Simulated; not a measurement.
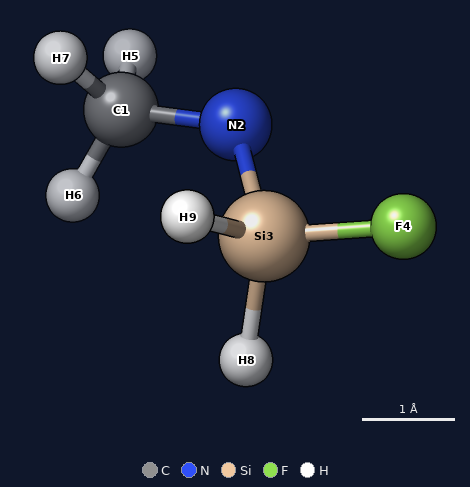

**Figure 1.** The structure as given in the input (ball-and-stick view, seen at a tilt; atoms are numbered from 1 in the order of the input).

# CH5FNSi: a changed input and its effect

System: CH5FNSi, multiplicity 2.
Method of run A: UKS revPBE-D4/def2-TZVPP.

The geometry comes from this level: PBE0-D4/def2-TZVP. Text and figures count atoms from 1; the logs count them from 0 in places.

Input file, run A:
```yaml
crystal:
  periodic: [false, false, false]
  atoms:
    - {symbol: C, position_ang: [-0.122333, 1.358399, -0.362157]}
    - {symbol: N, position_ang: [-0.726885, 0.216460, 0.223315]}
    - {symbol: Si, position_ang: [0.073391, -1.298563, 0.391979]}
    - {symbol: F, position_ang: [-0.905884, -2.310355, 1.134523]}
    - {symbol: H, position_ang: [-0.651436, 2.275599, -0.086694]}
    - {symbol: H, position_ang: [0.949642, 1.477039, -0.146803]}
    - {symbol: H, position_ang: [-0.201060, 1.267949, -1.458668]}
    - {symbol: H, position_ang: [1.291752, -1.159167, 1.230414]}
    - {symbol: H, position_ang: [0.381214, -1.873461, -0.943010]}
basis:
  gaussian: {orbitals: def2-TZVPP}
magnetization: {spin_polarized: true, initial_magnetization: 1}
hamiltonian: {xc: {name: revPBE}, dispersion: d4}
output: {orbitals: {seedname: orbitals}}
```

Command:
```bash
dft run in.yaml --threads 4 --pin off --events-out ev --progress --plain --max-ram 10444MiB
```

Hardware: 4 threads of Arm Neoverse V2, 23 GiB of memory available, shared host.

Output (run A):
```
Functional definition: revPBE
  parameter kappa = 1.245
  parameter beta = 0.06672455060314922
  exchange = pbe_x(kappa = kappa, mu = beta*pi^2/3)
  correlation = pbe_c(beta = beta)
1074 factors; their error is unknown
mean field evaluation 1: about -13192.0431 eV, gradient 4.9e1 eV
mean field evaluation 2: about -13139.9122 eV, gradient 1.1e2 eV
mean field evaluation 4: about -13201.8184 eV, gradient 1.2e1 eV
mean field evaluation 8: about -13202.3794 eV, gradient 1.3e-1 eV
mean field evaluation 16: about -13202.3517 eV, gradient 8.5e-4 eV
mean field evaluation 32: about -13201.6298 eV, gradient 2.1e0 eV
mean field -13202.35172906 eV, -485.1774771674 hartree, gradient 6.5e-5 eV, S^2 0.753212; 3 other end points of the search recorded, 0 dependent functions left out
reference -13202.35177906 eV, -485.1774790051 hartree; 21, 20 occupied and 184, 185 virtual orbitals, 1074 factors
Total energy: -13202.83945601 eV, -485.1954008022 hartree
```

For run B the input was changed thus:
```diff
-hamiltonian: {xc: {name: revPBE}, dispersion: d4}
+hamiltonian: {xc: lda}
```

What does this change do to the results?

The total energies belong to different models, so their difference says nothing on which is more stable or more accurate. The HOMO goes from −5.92 to −5.98 eV. The LUMO goes from −4.50 to −5.07 eV.

Output (run B):
```
Functional definition: SPW92
  exchange = slater_x
  correlation = pw_c
1074 factors; their error is unknown
mean field evaluation 1: about -13121.6480 eV, gradient 5.3e1 eV
mean field evaluation 2: about -13026.0086 eV, gradient 1.2e2 eV
mean field evaluation 4: about -13133.5359 eV, gradient 1.1e1 eV
mean field evaluation 8: about -13133.9103 eV, gradient 2.9e-1 eV
mean field evaluation 16: about -13133.8846 eV, gradient 4.1e-3 eV
mean field -13133.88460761 eV, -482.6613568630 hartree, gradient 2.2e-5 eV, S^2 0.752453; 3 other end points of the search recorded, 0 dependent functions left out
reference -13133.88464448 eV, -482.6613582179 hartree; 21, 20 occupied and 184, 185 virtual orbitals, 1074 factors
Total energy: -13133.88464448 eV, -482.6613582179 hartree
```

The two runs side by side:

| quantity | run A | run B |
| --- | --- | --- |
| outcome | converged | converged |
| total energy (hartree) | −485.195401 | −482.661358 |
| HOMO (eV) | −5.92 | −5.98 |
| LUMO (eV) | −4.50 | −5.07 |
| ⟨S²⟩ | 0.753 | 0.752 |
| basis functions | 205 | 205 |
| wall time (shared host) | 3 s | 1.5 s |
